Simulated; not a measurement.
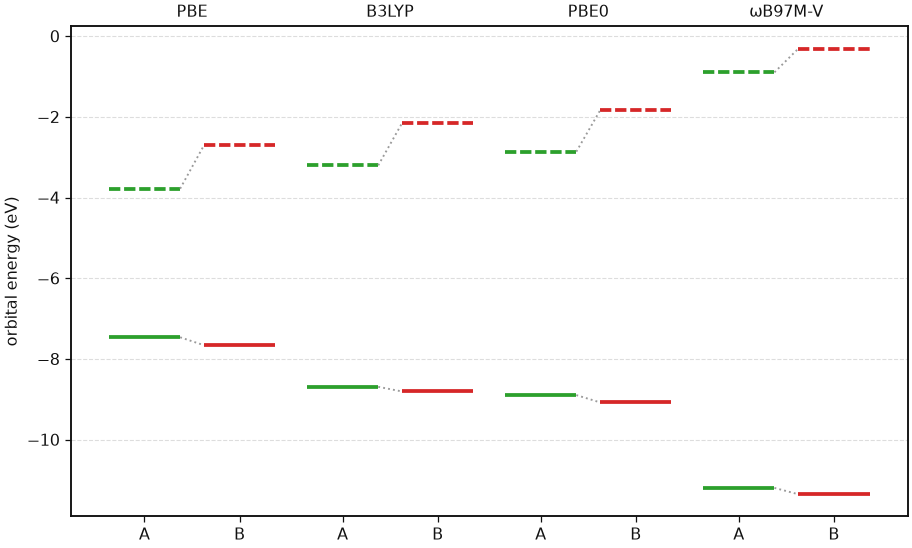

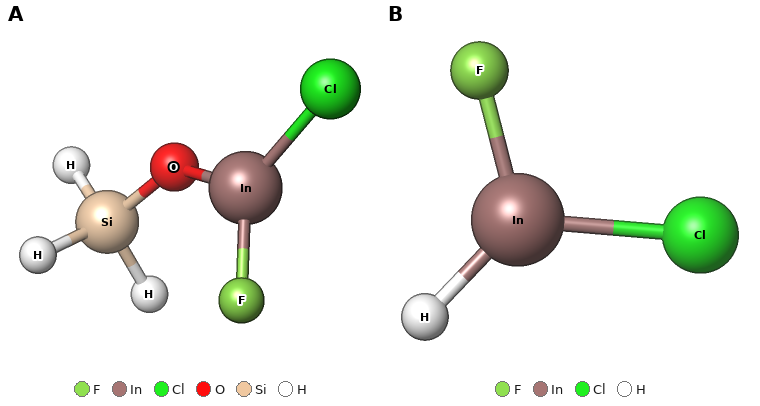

One change: A, InSiH₃OClF (SMILES [F][In]([Cl])[O][SiH3]), becomes B, InHClF (SMILES [F][InH][Cl]). SiH₃O (bound through O) on In is replaced by H. HOMO (solid) and LUMO (dashed) computed in def2-TZVPP at PBE0-D4/def2-TZVP geometries, both minima by their frequencies, gas phase.

> What does the change do to HOMO and LUMO?

PBE: the HOMO falls by 0.20 eV, the LUMO rises by 1.07 eV, and the separation goes from 3.68 to 4.95 eV. B3LYP: the HOMO falls by 0.12 eV, the LUMO rises by 1.05 eV, and the separation goes from 5.49 to 6.65 eV. PBE0: the HOMO falls by 0.18 eV, the LUMO rises by 1.02 eV, and the separation goes from 6.03 to 7.24 eV. ωB97M-V: the HOMO falls by 0.16 eV, the LUMO rises by 0.58 eV, and the separation goes from 10.30 to 11.04 eV.

> Do the functionals agree on the effect?

They agree on the direction for both levels; the HOMO shift lies between −0.20 and −0.12 eV and the LUMO shift between 0.58 and 1.07 eV, while the separations themselves differ by up to 6.6 eV between functionals.

Known limits of this run: core potentials past krypton; spin-orbit coupling is left out, and with In it can shift these values; one conformer of each flexible molecule.
